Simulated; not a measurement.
# Alloy of CsPbI3 and CsSnI3 (6 of 8 Pb sites exchanged), 40 atoms with displaced atoms, part 2 of 3

unnamed code, PAW.

## (3) HSE06 on the same atoms

in.yaml reads:

```yaml
crystal:
  lattice:
    - [12.367366, 0.000000, 0.000000]
    - [0.000000, 12.367366, 0.000000]
    - [0.000000, 0.000000, 12.367366]
  atoms:
    - { symbol: Cs, position: [0.002591, 0.007029, 0.003082] }
    - { symbol: Cs, position: [0.995874, 0.001528, 0.503983] }
    - { symbol: Cs, position: [0.996081, 0.497671, 0.998022] }
    - { symbol: Cs, position: [0.007478, 0.501697, 0.499525] }
    - { symbol: Cs, position: [0.503747, 0.003080, 0.004096] }
    - { symbol: Cs, position: [0.503625, 0.996112, 0.502773] }
    - { symbol: Cs, position: [0.501800, 0.491143, 0.003274] }
    - { symbol: Cs, position: [0.495751, 0.505186, 0.499701] }
    - { symbol: Sn, position: [0.248625, 0.249559, 0.256247] }
    - { symbol: Sn, position: [0.251438, 0.250080, 0.751518] }
    - { symbol: Sn, position: [0.247736, 0.758334, 0.251833] }
    - { symbol: Sn, position: [0.750736, 0.248347, 0.753017] }
    - { symbol: Sn, position: [0.748951, 0.750316, 0.246526] }
    - { symbol: Sn, position: [0.755872, 0.745069, 0.754972] }
    - { symbol: Pb, position: [0.254302, 0.747785, 0.745920] }
    - { symbol: Pb, position: [0.750386, 0.249908, 0.252040] }
    - { symbol: I, position: [0.243217, 0.254594, 0.003081] }
    - { symbol: I, position: [0.253258, 0.255943, 0.503148] }
    - { symbol: I, position: [0.252191, 0.747558, 0.001334] }
    - { symbol: I, position: [0.253314, 0.756000, 0.493306] }
    - { symbol: I, position: [0.751293, 0.247238, 0.000250] }
    - { symbol: I, position: [0.751056, 0.253457, 0.502474] }
    - { symbol: I, position: [0.746298, 0.750991, 0.997734] }
    - { symbol: I, position: [0.754596, 0.748241, 0.498127] }
    - { symbol: I, position: [0.996696, 0.248684, 0.255956] }
    - { symbol: I, position: [0.996405, 0.247205, 0.747424] }
    - { symbol: I, position: [0.005677, 0.751904, 0.252109] }
    - { symbol: I, position: [0.000027, 0.754162, 0.743103] }
    - { symbol: I, position: [0.497442, 0.247301, 0.247681] }
    - { symbol: I, position: [0.498979, 0.253655, 0.747445] }
    - { symbol: I, position: [0.504032, 0.743853, 0.247335] }
    - { symbol: I, position: [0.504852, 0.758498, 0.747700] }
    - { symbol: I, position: [0.243067, 0.997875, 0.256543] }
    - { symbol: I, position: [0.249253, 0.001269, 0.755321] }
    - { symbol: I, position: [0.247981, 0.496100, 0.249333] }
    - { symbol: I, position: [0.248921, 0.506512, 0.751071] }
    - { symbol: I, position: [0.746500, 0.001820, 0.246953] }
    - { symbol: I, position: [0.746166, 0.006593, 0.759197] }
    - { symbol: I, position: [0.756378, 0.504250, 0.250223] }
    - { symbol: I, position: [0.744542, 0.498506, 0.745897] }
  symmetry: { detect: false }
kpoints:
  mp_grid: { grid: [1, 1, 1], shift: [0.25, 0.25, 0.25] }
hamiltonian:
  xc: hse06
scf:
  occupations: { method: fermi_dirac, width: 0.01 }
output:
  forces: true
  eigenvalues: true
  populations: true
  eigenstates: { kpoints: [[0.25, 0.25, 0.25]], e_range: [-6.0, 6.0], localisation: true }
```

Started as:

```
$ dft run in.yaml --threads 4 --pin off --max-ram 42750MiB --runs-dir r --events-out ev --progress --plain --backend cuda --devices 0, --max-vram 37GiB
```

Output:

```text
Pseudopotentials: kind: paw
Functional definition: HSE06
  parameter a = 0.25
  parameter omega = 0.11/bohr
  exchange = pbe_x - a*pbe_x_sr(omega) + a*exact_x_sr(omega)
  correlation = pbe_c
Crystal: 40 atoms, lattice volume = 1891.610 Å³
Basis set: ecut = 420 eV, 37121 PW (Γ), exchange–correlation on 180×180×180 points (8 copies of the dense FFT grid, shifted against one another)
Bands: 356, of which v1, the nominal top of the filled ones, is band 296 counted from 1 (295 counted from 0)
Symmetry: 1 space group operations
k-points: 1
Non-local potential: Cs, projectors of the file, l = 0: 3, l = 1: 2, l = 2: 2, l = 3: 2
Non-local potential: Sn, projectors of the file, l = 0: 2, l = 1: 2, l = 2: 2, l = 3: 2
Non-local potential: Pb, projectors of the file, l = 0: 2, l = 1: 2, l = 2: 2, l = 3: 2
Non-local potential: I, projectors of the file, l = 0: 2, l = 1: 2, l = 2: 2, l = 3: 2
PAW form: soft (Blöchl's): semilocal exchange-correlation on the pseudo side does not see the compensation charge
PAW frozen core: Cs, regenerated for the run's functional, and the local potential with it (the file was generated under x = pbe(κ = 0.804, μ = 0.2195149727645171), c = pbe(β = 0.06672455060314922))
PAW frozen core: Sn, regenerated for the run's functional, and the local potential with it (the file was generated under x = pbe(κ = 0.804, μ = 0.2195149727645171), c = pbe(β = 0.06672455060314922))
PAW frozen core: Pb, regenerated for the run's functional, and the local potential with it (the file was generated under x = pbe(κ = 0.804, μ = 0.2195149727645171), c = pbe(β = 0.06672455060314922))
PAW frozen core: I, regenerated for the run's functional, and the local potential with it (the file was generated under x = pbe(κ = 0.804, μ = 0.2195149727645171), c = pbe(β = 0.06672455060314922))
PAW one-centre angular grid: Cs, 194 points (default); XC on 96 Gauss nodes
PAW one-centre angular grid: Sn, 590 points (default); XC on 64 Gauss nodes
PAW one-centre angular grid: Pb, 590 points (default); XC on 64 Gauss nodes
PAW one-centre angular grid: I, 590 points (default); XC on 96 Gauss nodes
Initial density: superposition of atomic densities (neutral atoms: chi_scale 0, normalization atom), corrected by the library's trained network
Initial wavefunctions: pseudopotential atomic-orbital guess
Functional: x = pbe(κ = 0.804, μ = 0.2195149727645171), c = pbe(β = 0.06672455060314922), warm-up for x = pbe(κ = 0.804, μ = 0.2195149727645171) + 0.25 (exact − pbe) at short range (hse, ω = 0.20786987370883472 Å⁻¹), c = pbe(β = 0.06672455060314922); HSE06 as pw.x's `hse` composes it (authors' and Libxc's form: `xc: wpbeh`)
SCF iter   1: F=—  HF=-285672.821813 eV  |F-HF|=—  |Δ(HF+E_count)|=         —  Δρ=1.01e-3  dr2=3.94e-2  ethr=1.77e-3  ⟨swp⟩=16.0  Hψ=1790  notcnv=0
preconditioner: auto → none  [insulator: Δε(μ)=2.309 eV  Ē_g=9.663 eV  σ=0.010 eV  W_gap=1.00  n_scr=364 (ndim 8)  ℏωp=13.7 eV  f_vac=0.141  D(μ)=0.00/eV (n_scr^D=0)]
SCF iter   2: F=—  HF=-285672.847063 eV  |F-HF|=—  |Δ(HF+E_count)|=   2.53e-2  Δρ=4.18e-4  dr2=8.49e-3  ethr=6.65e-6  ⟨swp⟩=10.0  Hψ=1427  notcnv=0
SCF iter   3: F=—  HF=-285672.847467 eV  |F-HF|=—  |Δ(HF+E_count)|=   4.04e-4  Δρ=2.52e-4  dr2=2.61e-3  ethr=1.43e-6  ⟨swp⟩=7.0  Hψ=1021  notcnv=0
SCF iter   4: F=-285672.848295 eV  HF=-285672.847919 eV  |F-HF|=3.77e-4  |Δ(HF+E_count)|=   4.52e-4  Δρ=1.33e-4  dr2=3.02e-4  ethr=4.41e-7  ⟨swp⟩=6.0  Hψ=874  notcnv=0  defer=2
SCF 1 stopped early in 4 iterations: F = -285672.848295 eV  dr2 = 3.02e-4
Initial density: handed on by an earlier stage of this run
Initial wavefunctions: those handed on with the density
Functional: x = pbe(κ = 0.804, μ = 0.2195149727645171) + 0.25 (exact − pbe) at short range (hse, ω = 0.20786987370883472 Å⁻¹), c = pbe(β = 0.06672455060314922); HSE06 as pw.x's `hse` composes it (authors' and Libxc's form: `xc: wpbeh`)
Exchange kernel: α = 0.2500, screened, ω = 0.2079 Å⁻¹, Wigner–Seitz truncation, v(0) = 988.3750 eV·Å³, q-mesh 1×1×1, nearest image of the exchange supercell L = 12.37 Å, pair-density grid 60×60×60, without the augmentation charges, whose exchange is taken in its separable form (sized by the pseudopotential files, 81×81×81 at the most)
Frozen-core exchange: fock
SCF iter   1: F=—  HF=-285858.338953 eV  |F-HF|=—  |Δ(HF+E_count)|=         —  Δρ=2.45e-3  dr2=1.32e-1  ethr=5.10e-7  ⟨swp⟩=15.0  Hψ=1995  notcnv=0
preconditioner: auto → none  [insulator: Δε(μ)=2.898 eV  Ē_g=10.966 eV  σ=0.010 eV  W_gap=1.00  n_scr=364 (ndim 8)  ℏωp=13.7 eV  f_vac=0.136  D(μ)=0.00/eV (n_scr^D=0)]
SCF iter   2: F=—  HF=-285858.296896 eV  |F-HF|=—  |Δ(HF+E_count)|=   4.21e-2  Δρ=8.81e-4  dr2=1.94e-2  ethr=5.10e-7  ⟨swp⟩=8.0  Hψ=1236  notcnv=0
SCF iter   3: F=—  HF=-285858.366367 eV  |F-HF|=—  |Δ(HF+E_count)|=   6.95e-2  Δρ=5.10e-4  dr2=8.93e-3  ethr=5.10e-7  ⟨swp⟩=7.0  Hψ=1327  notcnv=0  defer=5
SCF iter   4: F=—  HF=-285858.364877 eV  |F-HF|=—  |Δ(HF+E_count)|=   1.49e-3  Δρ=1.61e-4  dr2=2.27e-3  ethr=5.10e-7  ⟨swp⟩=7.0  Hψ=1130  notcnv=0  defer=1
iter 5 solved again at ethr=1.46e-8 eV; its pass at ethr=3.29e-7 eV (dr2=8.63e-5 eV) is discarded
SCF iter   5: F=—  HF=-285858.364413 eV  |F-HF|=—  |Δ(HF+E_count)|=   4.65e-4  Δρ=8.44e-5  dr2=1.95e-4  ethr=1.46e-8  ⟨swp⟩=3.0  Hψ=1520  notcnv=0
SCF iter   6: F=—  HF=-285858.365246 eV  |F-HF|=—  |Δ(HF+E_count)|=   8.33e-4  Δρ=4.88e-5  dr2=1.03e-4  ethr=1.46e-8  ⟨swp⟩=6.0  Hψ=1153  notcnv=0  defer=5
SCF iter   7: F=-285858.365220 eV  HF=-285858.365225 eV  |F-HF|=5.79e-6  |Δ(HF+E_count)|=   2.07e-5  Δρ=1.10e-5  dr2=1.13e-5  ethr=1.46e-8  ⟨swp⟩=4.0  Hψ=745  notcnv=0
SCF 2 stopped early in 7 iterations: F = -285858.365220 eV  dr2 = 1.13e-5
  Residual-converged pass: ⟨swp⟩=5.0  Hψ=1110  notcnv=0  max |occ|·‖R‖ = 5.9e-6 eV (tolerance 6.7e-6 eV)  dr2=1.18e-5  dr2_onsite=4.46e-7  max |Δocc| = 0.0e0
hybrid outer 1: dexx = +7.125e-2 eV, tail = 5.20e-4 eV
SCF iter   1: F=—  HF=-285858.362354 eV  |F-HF|=—  |Δ(HF+E_count)|=         —  Δρ=2.39e-5  dr2=8.32e-6  ethr=4.39e-7  ⟨swp⟩=13.0  Hψ=822  notcnv=0
preconditioner: auto → none  [insulator: Δε(μ)=2.896 eV  Ē_g=10.957 eV  σ=0.010 eV  W_gap=1.00  n_scr=364 (ndim 8)  ℏωp=13.7 eV  f_vac=0.142  D(μ)=0.00/eV (n_scr^D=0)]
SCF iter   2: F=—  HF=-285858.362367 eV  |F-HF|=—  |Δ(HF+E_count)|=   1.35e-5  Δρ=1.13e-5  dr2=3.97e-6  ethr=1.31e-9  ⟨swp⟩=8.0  Hψ=1311  notcnv=0
SCF iter   3: F=—  HF=-285858.362366 eV  |F-HF|=—  |Δ(HF+E_count)|=   1.02e-6  Δρ=4.65e-6  dr2=2.78e-7  ethr=6.23e-10  ⟨swp⟩=3.0  Hψ=726  notcnv=0
SCF iter   4: F=—  HF=-285858.362367 eV  |F-HF|=—  |Δ(HF+E_count)|=   6.65e-7  Δρ=1.58e-6  dr2=8.17e-8  ethr=3.73e-11  ⟨swp⟩=8.0  Hψ=1141  notcnv=0  defer=5
SCF iter   5: F=—  HF=-285858.362367 eV  |F-HF|=—  |Δ(HF+E_count)|=   8.67e-9  Δρ=6.33e-7  dr2=4.73e-8  ethr=1.33e-11  ⟨swp⟩=7.0  Hψ=872  notcnv=0  defer=2
SCF iter   6: F=-285858.362367 eV  HF=-285858.362367 eV  |F-HF|=4.66e-10  |Δ(HF+E_count)|=   1.08e-8  Δρ=2.77e-7  dr2=2.29e-9  ethr=7.48e-12  ⟨swp⟩=6.0  Hψ=768  notcnv=0  defer=1
SCF 3 converged in 6 iterations: F = -285858.362367 eV  dr2 = 2.29e-9
  Residual-converged pass: ⟨swp⟩=3.0  Hψ=793  notcnv=0  max |occ|·‖R‖ = 1.8e-6 eV (tolerance 2.0e-6 eV)  dr2=2.47e-9  dr2_onsite=1.39e-10  max |Δocc| = 0.0e0
[... from here the SCF cycle lines were not kept, up to the last twenty ...]
hybrid outer 2: dexx = +4.099e-6 eV, tail = 8.32e-8 eV, Δε = 4.28e-3 eV (about 1.01e-4 eV left of the loop's levels), ΔF = 4.36e-3 eV/Å (tail 7.19e-4)
NSCF: frozen V_eff on 1 k-points
hybrid SCF converged: 2 outer / 13 inner (+4 warm-up), last move |dexx| = 4.10e-6 eV, tail = 8.32e-8 eV
Stability not checked: this state was not tested for a lower state beside it, because the functional holds exact exchange (a hybrid, or Hartree-Fock), whose exchange loop this test does not read (fock_operator; see scf.lower_state_search)
Free energy (F): -285858.362366 eV
Harris-Foulkes:  -285858.362366 eV  (|F-HF|=4.66e-10)
Internal energy: -285858.362366 eV  (E = F + TS)
E sigma→0 (E₀):  -285858.362366 eV
Fermi energy:    5.371819 eV
--- Per-component energies (eV) ---
  E_band       = -12418.976327
  E_kinetic    = 7342.798745
  E_local      = -70484.385083  (includes V_loc(G=0)·N_el)
  E_nonlocal   = -1449.230971
  E_hartree    = 35620.939222
  E_xc         = -5757.630118
  E_vxc        = -3964.143720  (∫ρ·V_xc dr)
  E_exx        = -1613.580686  (= α·E_x^exact, valence–valence)
  E_paw        = -201753.934789  (= ΣΔE_a)
  E_vpaw       = -11878.727323  (= ΣTr[D̂ρ^β])
  E_aug_tail   = -0.000021  (compensation charges beyond the density's cutoff)
  E_ewald      = -47755.710809
  E_core_change = -7.627847  (= ΣΔE_core)
  E_smearing   = -0.000000  (= −TS)
  E_closure    = -0.000008  (closes the sum)
  Σ components = -285858.362366   (vs F -285858.362366, Δ=-5.82e-11)
--- Forces (eV/Å), atoms counted from 1 ---
  atom   1  Cs     0.00569942    -0.01421514    -0.01334800
  atom   2  Cs    -0.01680635    -0.00781503     0.00168422
  atom   3  Cs     0.03679747     0.00811101     0.02568019
  atom   4  Cs    -0.03477735     0.00494534    -0.01964028
  atom   5  Cs    -0.01596467    -0.02114895    -0.02582399
  atom   6  Cs     0.02236955     0.00314980     0.01334915
  atom   7  Cs    -0.03064065     0.02945435     0.00901984
  atom   8  Cs     0.03046210    -0.00092227    -0.00818219
  atom   9  Sn     0.00679295     0.21167683    -0.16127668
  atom  10  Sn    -0.03683304    -0.05012256     0.10557376
  atom  11  Sn     0.11319274    -0.39022934    -0.27737280
  atom  12  Sn    -0.03002814     0.00993089    -0.09423986
  atom  13  Sn     0.04395572    -0.00000999     0.24758789
  atom  14  Sn    -0.16825614     0.12996643    -0.32348861
  atom  15  Pb     0.00012352     0.32266604     0.21216380
  atom  16  Pb    -0.12367915     0.11001757     0.04596931
  atom  17  I      0.01636890    -0.04121694    -0.02544988
  atom  18  I     -0.02342210    -0.03402584    -0.00319541
  atom  19  I     -0.01968031     0.03793446    -0.04300792
  atom  20  I      0.02748972    -0.02959509     0.19168564
  atom  21  I      0.00099590     0.07907116    -0.10839429
  atom  22  I     -0.04544506    -0.04844071     0.12882150
  atom  23  I      0.07059146    -0.03677928     0.07825588
  atom  24  I     -0.03169536     0.05503001     0.00608444
  atom  25  I      0.34617116    -0.02304599    -0.00614491
  atom  26  I      0.15204812     0.04219833     0.02059660
  atom  27  I     -0.18650860     0.00476188    -0.04114018
  atom  28  I     -0.01652724    -0.02598334     0.04614081
  atom  29  I     -0.18547671     0.00950862     0.01072291
  atom  30  I     -0.08168588    -0.01106058     0.05711494
  atom  31  I     -0.02770100     0.04728484     0.01805198
  atom  32  I      0.05687247    -0.05071283    -0.02973299
  atom  33  I      0.05444535     0.15138920    -0.04144014
  atom  34  I      0.00535219     0.33890264    -0.02055911
  atom  35  I      0.00216911     0.07903197     0.05232883
  atom  36  I      0.00081211    -0.59252694    -0.01804064
  atom  37  I      0.00806533    -0.22976526     0.02546942
  atom  38  I      0.03398947    -0.33125114    -0.06749369
  atom  39  I     -0.02299732     0.03043037    -0.04665869
  atom  40  I      0.06337279     0.23328268     0.07822133
  max |Σ_I F_I| component: 1.23e-4 eV/Å
--- Band table (eV) ---
  k-point 0: bands = ["-42.9427", "-42.9249", "-42.8946", "-42.8944", "-42.8911", "-42.8799", "-42.8782", "-42.8761", "-42.8502", "-42.8452", "-42.8440", "-42.8371", "-42.8350", "-42.8346", "-42.8290", "-42.8189", "-42.8162", "-42.8154", "-42.8064", "-42.8063", "-42.8054", "-42.7946", "-42.7925", "-42.7920", "-42.7907", "-42.7877", "-42.7872", "-42.7848", "-42.7766", "-42.7755", "-42.7743", "-42.7720", "-42.7719", "-42.7719", "-42.7715", "-42.7712", "-42.7704", "-42.7704", "-42.7691", "-42.7628", "-42.7619", "-42.7568", "-42.7550", "-42.7543", "-42.7518", "-42.7511", "-42.7500", "-42.7497", "-42.7494", "-42.7425", "-42.7411", "-42.7327", "-42.7303", "-42.7302", "-42.7301", "-42.7285", "-42.7264", "-42.7254", "-42.7246", "-42.7238", "-42.7219", "-42.7211", "-42.7203", "-42.7136", "-42.7122", "-42.7074", "-42.7062", "-42.6951", "-42.6943", "-42.6877", "-42.6862", "-42.6783", "-42.6775", "-42.6771", "-42.6763", "-42.6733", "-42.6726", "-42.6699", "-42.6653", "-42.6646", "-42.6579", "-42.6554", "-42.6545", "-42.6539", "-42.6531", "-42.6510", "-42.6502", "-42.6422", "-42.6417", "-42.6413", "-42.6408", "-42.6283", "-42.6271", "-42.6269", "-42.6228", "-42.6221", "-42.6174", "-42.6168", "-42.6166", "-42.6166", "-42.6158", "-42.6156", "-42.6153", "-42.6148", "-42.5989", "-42.5981", "-42.5969", "-42.5961", "-42.5854", "-42.5853", "-42.5765", "-42.5757", "-42.5695", "-42.5687", "-42.5165", "-42.5158", "-42.5052", "-42.5044", "-42.4777", "-42.4770", "-19.1802", "-19.1753", "-19.1525", "-19.1506", "-19.1501", "-19.1438", "-19.1402", "-19.1377", "-19.1305", "-19.1205", "-19.1203", "-19.1169", "-19.1123", "-19.1078", "-19.1060", "-19.1037", "-19.0942", "-19.0939", "-19.0894", "-19.0887", "-19.0852", "-19.0831", "-19.0759", "-19.0750", "-19.0607", "-19.0571", "-19.0479", "-19.0474", "-19.0453", "-19.0347", "-18.9841", "-18.9712", "-18.9574", "-18.9541", "-18.9465", "-18.9434", "-18.9417", "-18.9315", "-14.1768", "-14.1753", "-14.1694", "-14.1547", "-14.0854", "-14.0851", "-14.0802", "-14.0791", "-14.0745", "-14.0706", "-9.5151", "-9.4011", "-9.3727", "-9.2984", "-9.2353", "-9.2198", "-9.1296", "-9.0726", "-8.9600", "-8.9443", "-8.9387", "-8.9307", "-8.9200", "-8.9083", "-8.8892", "-8.8713", "-8.8471", "-8.8214", "-8.7677", "-8.7180", "-8.6990", "-8.6865", "-8.6642", "-8.6366", "-4.7981", "-4.7950", "-4.7882", "-4.7838", "-4.7818", "-4.7805", "-4.7706", "-4.7693", "-4.7663", "-4.7651", "-4.7634", "-4.7605", "-4.7588", "-4.7573", "-4.7556", "-4.7549", "-4.7507", "-4.7492", "-4.7474", "-4.7465", "-4.7429", "-4.7416", "-4.7359", "-4.7349", "-4.4899", "-4.3575", "-3.4530", "-3.4214", "-3.3542", "-2.9157", "-2.7953", "-2.4409", "0.0901", "0.1125", "0.1866", "0.2170", "0.2283", "0.3519", "0.3766", "0.3989", "0.4337", "0.4700", "0.5106", "0.6333", "1.2211", "1.2284", "1.2506", "1.2861", "1.3556", "1.3697", "1.3935", "1.4158", "1.4361", "1.4736", "1.4924", "1.5028", "1.6702", "1.7065", "1.7397", "1.7639", "1.8040", "1.8240", "1.8543", "1.8664", "1.9406", "1.9499", "1.9711", "2.1065", "2.1200", "2.1354", "2.1605", "2.1783", "2.2938", "2.3061", "2.3131", "2.3361", "2.3676", "2.3890", "2.4145", "2.4289", "2.4524", "2.4657", "2.4761", "2.4839", "2.4891", "2.5081", "2.5103", "2.5300", "2.5541", "2.5703", "2.5744", "2.8336", "2.8463", "2.8580", "2.8713", "2.8838", "2.8954", "2.9223", "3.1392", "3.2201", "3.3280", "3.6342", "3.7446", "3.9239", "6.8198", "6.8626", "7.0543", "7.1330", "7.1527", "7.2678", "7.3116", "7.3285", "7.3883", "7.4227", "7.4583", "7.4941", "8.3467", "9.0121", "9.0669", "9.0779", "9.1433", "9.1667", "9.1823", "9.2164", "9.2741", "9.2980", "9.4114", "9.4417", "9.4788", "9.4962", "9.5362", "9.5552", "9.5747", "9.6061", "9.6083", "9.6288", "9.6445", "9.6584", "9.7183", "9.7319", "9.7630", "9.8459", "9.8740", "9.8916", "9.9558", "9.9620", "10.0065", "10.0173", "10.0488", "10.0709", "10.0873", "10.1153", "10.1380", "10.1503", "10.1617", "10.1847", "10.1923", "10.2143", "10.2585", "10.4426", "10.4671", "10.4769", "10.5973", "10.6150"]
--- Löwdin populations: 40 sites ---
  site symbol       q [e]
     0     Cs      8.2487
     1     Cs      8.2496
     2     Cs      8.2471
     3     Cs      8.2498
     4     Cs      8.2490
     5     Cs      8.2475
     6     Cs      8.2481
     7     Cs      8.2491
     8     Sn     13.6462
     9     Sn     13.6443
    10     Sn     13.6494
    11     Sn     13.6486
    12     Sn     13.6468
    13     Sn     13.6448
    14     Pb     13.6192
    15     Pb     13.6204
    16      I     17.3324
    17      I     17.3006
    18      I     17.3452
    19      I     17.3073
    20      I     17.3251
    21      I     17.3298
    22      I     17.2878
    23      I     17.3441
    24      I     17.3201
    25      I     17.3192
    26      I     17.3106
    27      I     17.3186
    28      I     17.3313
    29      I     17.3141
    30      I     17.3196
    31      I     17.3323
    32      I     17.2864
    33      I     17.3296
    34      I     17.3412
    35      I     17.3143
    36      I     17.3255
    37      I     17.3244
    38      I     17.3259
    39      I     17.3063
  spilling = 0.002027 (of n_electrons = 592.000000)
```

Run time: 85 s. Hardware: 1 × NVIDIA H100 80GB HBM3 with 4 threads of AMD EPYC 7R13, shared host; peak host memory 4.8 GiB.

Spacing of the frontier levels at the single k point (¼, ¼, ¼): 2.90 eV (3.924 to 6.820 eV).

Frontier states and how far they spread:

```
level (eV)  spin  filling  atoms sharing it  main element  its share  largest atom
     -0.29  both     2.00              23.8             I       0.63             –
     -0.18  both     2.00              23.1             I       0.63             –
      0.00  both     2.00              25.1             I       0.54             –
      2.90  both     0.00              18.1            Sn       0.47   Sn10 (0.10)
      2.94  both     0.00              18.2            Sn       0.50    Sn9 (0.10)
      3.13  both     0.00              14.2            Sn       0.60   Sn13 (0.12)
      3.21  both     0.00              16.9            Sn       0.47   Sn14 (0.11)
      3.23  both     0.00              16.7            Sn       0.47   Sn12 (0.12)
```

Forces on the displaced atoms, rms: Cs 0.03, Sn 0.30, Pb 0.30, I 0.21 eV/Å; the largest is 0.59 eV/Å.

Against PBEsol, the force components have a slope of 1.053 and differ by 0.011 eV/Å rms.

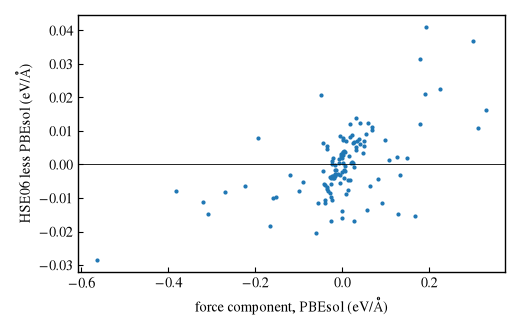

Change of each force component from PBEsol to HSE06.

[end of part 2 of 3]
